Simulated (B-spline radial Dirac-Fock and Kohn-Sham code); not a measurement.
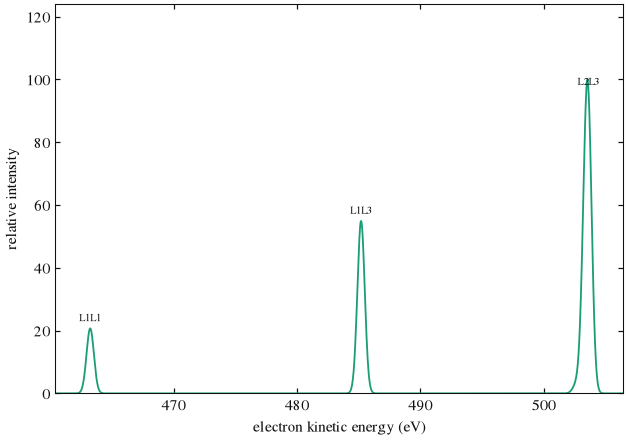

Auger groups that fill a K (1s) hole, broadened by 0.70 eV full width. Kinetic energies count from the vacuum level; very weak lines are left out. The figure is for O²⁻ ([Ne]), inside a Watson sphere of charge +2 and radius 1.207 Å that stands in for a crystal. Level of theory: independent-particle Coulomb rates on relativistic LDA orbitals, configuration-average energies from Dirac–Fock; calculated with a B-spline radial code.

### Which group is strongest?

K-L2L3 at 503.6 eV, 37 % of the non-radiative width.

### How wide is the K level from this decay?

The non-radiative width is 0.166 eV.
